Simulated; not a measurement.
# The network of 64SiO₂–25Y₂O₃–11Al₂O₃ (mol %) glass

A 64SiO₂–25Y₂O₃–11Al₂O₃ (mol %) glass at 3.34 g/cm³. The cell comes from a melt at 5000 K, run with the pair potential of Pedone and co-workers (2006) and cooled to 300 K at 300 K/ps; then Y took the place of Er. After that the atoms were relaxed with LDA in the fixed cell. At this density LDA finds a pressure of −4.9 GPa: the cell would rather shrink.

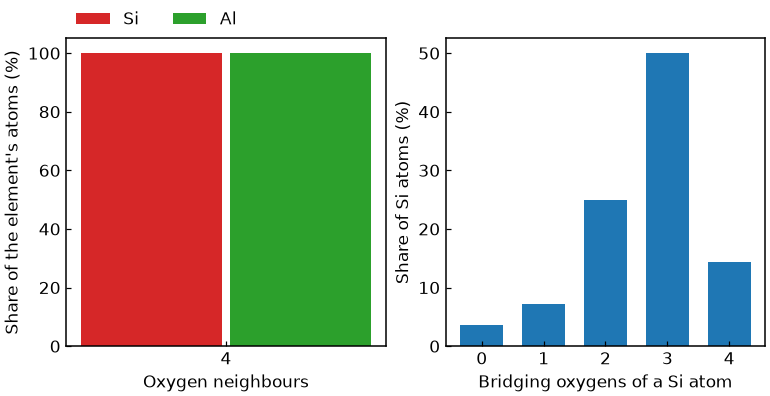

All 28 Si atoms have four oxygen neighbours. All 10 Al atoms have four oxygen neighbours. Bonds to Y aren't counted here. An oxygen bridges where it is bound to two or more Si or Al atoms: 52 of the 104 oxygens do, 48 hang on one such atom and 4 on none. On average a Si atom has 2.64 bridging oxygens. Neighbouring units (each a Si or Al atom with its oxygens) share one corner each, never an edge.

Unless a measurement is named, the values are calculated.

Run time: 3.7 min on 8 threads of Arm Neoverse V1, shared host (relaxation of atoms, LDA, Y11Al5Si14O52, 164 atoms, k-mesh 1×1×1, cutoff 420 eV).
